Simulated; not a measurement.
SiH₅OBr: several calculations on one system

### Relaxation

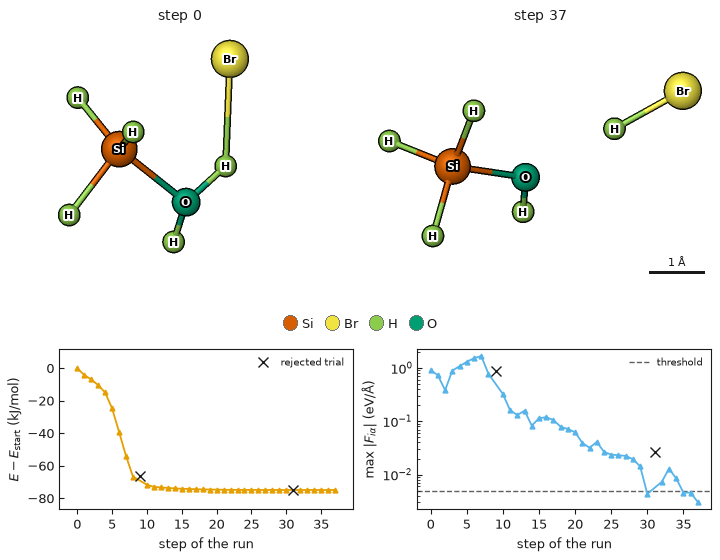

First and last geometry of a relaxation of SiH5OBr (started from a transition state, displaced along its imaginary mode), with the history of the run. Style: ball-and-stick. Shown at a tilt.

Level of theory: RKS PBE0-D4/def2-TZVP. Set-up: force threshold 0.005 eV/Å; at most 200 steps.

**Did the run converge, and what did it change?**

It converged. The largest move after the best rigid fit is that of the Br atom, 1.81 Å. Largest moves by element: Br 1.81 Å, H 1.20 Å, O 0.62 Å, Si 0.58 Å. Some distances before and after: Br–Si 2.682 → 4.496 Å, H–O 1.036 → 1.869 Å, Br–H 2.043 → 1.441 Å, Br–O 2.759 → 3.310 Å. Bonds break, among them: H–O (1.04 → 1.87 Å). Among the angles between lasting bonds that change: H–Si–O 90.2° → 110.7°, H–Si–O 115.5° → 105.1°, H–Si–H 120.8° → 110.8°. After 35 accepted moves (37 points after the start) the energy has fallen by 74.8 kJ/mol. Largest force component: 0.91 eV/Å at the start, 0.003 eV/Å at the end. The line search rejected the trial steps at points 9, 31 of the run, counted from 0. The forces were under the threshold at step 30 (counted from 0), but the run went on from there.

```csv
step,"E − E(0), kJ/mol","largest force component, eV/Å",note
0,0.00,0.9120,
1,-4.16,0.7285,
2,-6.89,0.3832,
3,-10.39,0.8933,
4,-14.90,1.0829,
5,-24.65,1.3032,
6,-39.09,1.5301,
7,-53.91,1.6767,
8,-66.64,0.7807,
9,-66.37,0.8611,rejected
10,-71.59,0.3248,
11,-72.95,0.1607,
13,-73.58,0.1584,
14,-73.83,0.0828,
16,-74.21,0.1194,
17,-74.35,0.1057,
19,-74.55,0.0715,
20,-74.62,0.0623,
21,-74.71,0.0393,
23,-74.77,0.0409,
24,-74.78,0.0267,
26,-74.81,0.0231,
27,-74.82,0.0224,
28,-74.82,0.0195,
30,-74.83,0.0043,
31,-74.83,0.0263,rejected
33,-74.83,0.0129,
34,-74.83,0.0085,
36,-74.83,0.0046,
37,-74.83,0.0030,
```

### Relaxation

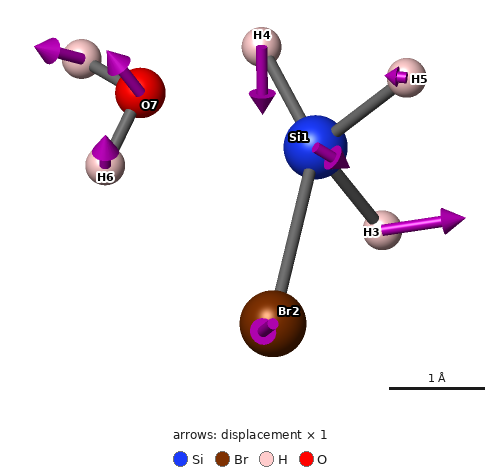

This is a relaxation of SiH5OBr (started from a transition state, displaced along its imaginary mode). The starting structure is drawn; purple arrows show the displacements, at their true length. The two geometries are superimposed by the best rigid fit.

A ball-and-stick model, seen from a free direction.

Level of theory: RKS PBE0-D4/def2-TZVP.

The input:
```yaml
crystal:
  periodic: [false, false, false]
  atoms:
    - {symbol: Si, position_ang: [-0.398269, 0.327902, -0.620685]}
    - {symbol: Br, position_ang: [0.617624, -1.701110, -1.223556]}
    - {symbol: H, position_ang: [-1.637339, 0.001769, -1.445824]}
    - {symbol: H, position_ang: [-1.062417, 1.140171, 0.484410]}
    - {symbol: H, position_ang: [0.504183, 1.283743, -1.312158]}
    - {symbol: H, position_ang: [1.031945, -0.992873, 1.063425]}
    - {symbol: O, position_ang: [0.731025, -0.096147, 1.122224]}
    - {symbol: H, position_ang: [0.213249, 0.036445, 1.932165]}
basis:
  gaussian: {orbitals: def2-TZVP}
hamiltonian: {xc: pbe0, dispersion: d4}
relax: {f_tol: 0.005, max_steps: 200}
```

Command:
```bash
dft run in.yaml --threads 4 --pin off --events-out ev --progress --plain --max-ram 9574MiB
```

Q: Atoms of which element are displaced furthest, and by how much?

A: Hydrogen: up to 0.90 Å, against 0.67 Å for oxygen.

Q: What happened in the run?

A: After 13 accepted moves (14 points after the start) the energy has fallen by 17.2 kcal/mol. Largest force component: 1.1 eV/Å at the start, 0.0019 eV/Å at the end. The line search rejected the trial step at point 9 of the run, counted from 0. The largest move after the best rigid fit is that of H3, 0.90 Å. By element the largest moves are H 0.90 Å, O 0.67 Å, Br 0.66 Å, Si 0.48 Å. Among the contacts that change: Si1–O7 2.120 → 3.192 Å, Br2–O7 2.845 → 3.435 Å, Si1–Br2 2.348 → 2.237 Å, Si1–H3 1.524 → 1.483 Å. Among the angles between lasting bonds that change: Br2–Si1–H4 146.7° → 108.7°, Br2–Si1–H3 91.6° → 105.8°, H3–Si1–H4 98.8° → 110.0°.

### Reaction

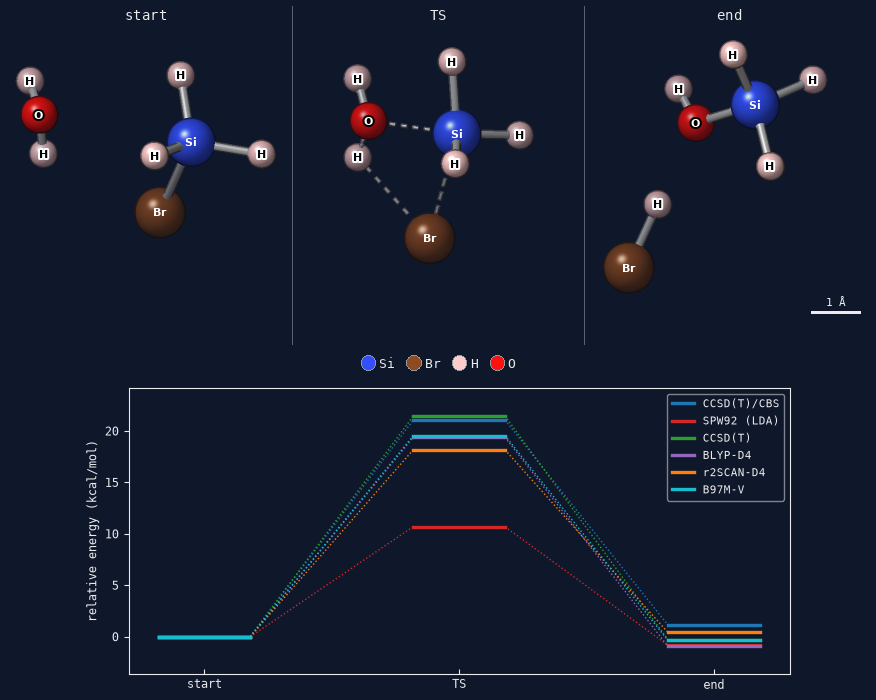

A reaction step of SiH5OBr, with its energy diagram. A ball-and-stick model, seen at a tilt. Dashed sticks mark bonds that form or break.

Stationary points at PBE0-D4/def2-TZVP, single-point energies with CCSD(T)/CBS, SPW92 (LDA), CCSD(T), BLYP-D4, r2SCAN-D4, B97M-V (def2-TZVPP where no basis is named). The energies are electronic, without zero-point or thermal terms, and both ends are the minima reached downhill from the saddle, with any fragments still in contact. CCSD(T)/CBS stands for a frozen-core estimate: MP2 correlation extrapolated from def2-TZVPP and def2-QZVPP, CCSD(T) minus MP2 from the smaller set.

Q: Describe the step and its energetics.

A: Counted by bonded pieces, the start holds H₂O + SiH₃Br and the end holds HBr + SiH₄O. From the start over the saddle to the end, bonds form: O–Si (3.19 → 1.93 → 1.66 Å), Br–H (2.79 → 2.22 → 1.44 Å). Bonds break: Br–Si (2.24 → 2.51 → 4.50 Å), H–O (0.96 → 0.99 → 1.87 Å). The saddle has one imaginary mode, 201i cm⁻¹. With CCSD(T)/CBS the barrier is 21.1 kcal/mol from the start and 19.9 kcal/mol from the end, and the end lies 1.1 kcal/mol above the start.

```csv
level,barrier from the start (kcal/mol),barrier from the end (kcal/mol),the end less the start (kcal/mol)
CCSD(T)/CBS,21.1,19.9,1.1
SPW92 (LDA),10.7,11.5,−0.8
CCSD(T),21.5,21.8,−0.3
BLYP-D4,19.4,20.3,−0.9
r2SCAN-D4,18.2,17.8,0.4
B97M-V,19.6,19.9,−0.4
```

Against CCSD(T)/CBS, CCSD(T) comes closest on the barrier from the start (+0.4 kcal/mol) and SPW92 (LDA) misses most (−10.4 kcal/mol).

Limits of the set-up: the start holds two separate molecules, 2.8 Å apart at their closest, whose relative position is a soft coordinate.

Run times: 20 of the runs behind this (inputs of 8 atoms) took 0.75 to 65 s of wall time each (median 5.8 s), on 4 threads of Arm Neoverse V1. Of these: BLYP-D4/def2-TZVPP (3 runs), 1.4 s each; r2SCAN-D4/def2-TZVPP (3 runs), 2.5 to 3 s each; B97M-V/def2-TZVPP (3 runs), 5.5 to 6 s each; PBE0-D4/def2-TZVP (2 runs), 29 to 64 s each; CCSD(T)/def2-TZVPP (3 runs), 51 to 52 s each; PBE0-D4/def2-TZVP vibrational analysis (3 runs), 61 to 65 s each. The times give a sense of scale, and aren't a controlled comparison. The hosts were shared, so the times are rough. The program was a development build.
